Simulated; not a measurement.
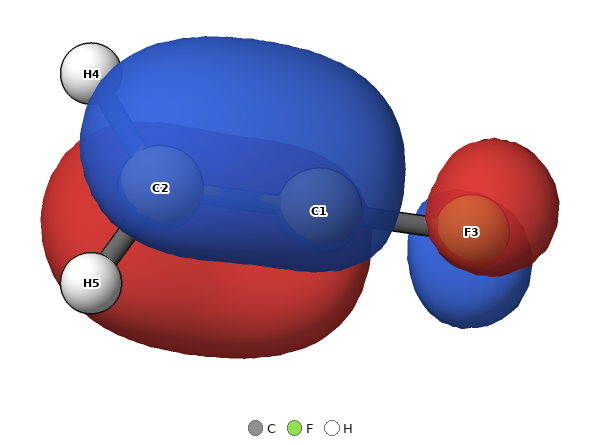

C$_{2}$H$_{2}$F (charge +1). The HOMO at ±0.15 Å⁻³ᐟ² (blue and red are the two phases), seen at a tilt.

Geometry: r2SCAN-D4/def2-TZVP.

Computed with an electronic-structure code, isolated molecule in a Gaussian basis; Kohn-Sham density functional theory, functional PBE0.

```xyz
5

C    -0.1889    0.7907   -0.7913
C    -0.8072    0.3368    0.2089
F     0.4046    1.2259   -1.7502
H    -0.9615    0.9671    1.0927
H    -1.1930   -0.6894    0.1981
```

**What is the character of this orbital?**

By Hirshfeld shares it lies mainly on C2 (about 45 %), C1 (about 40 %) and F3 (about 15 %); it changes sign across the molecular plane (π type); π-bonding across C1–C2; π-antibonding (a node) across C1–F3. Its energy is −16.38 eV.

The run behind this (5 atoms in its input) took 3.9 s (wall time) on 2 threads of Intel Xeon at 2.5 GHz (Skylake/Cascade Lake). The host was shared, so the time is rough. The program was a development build.
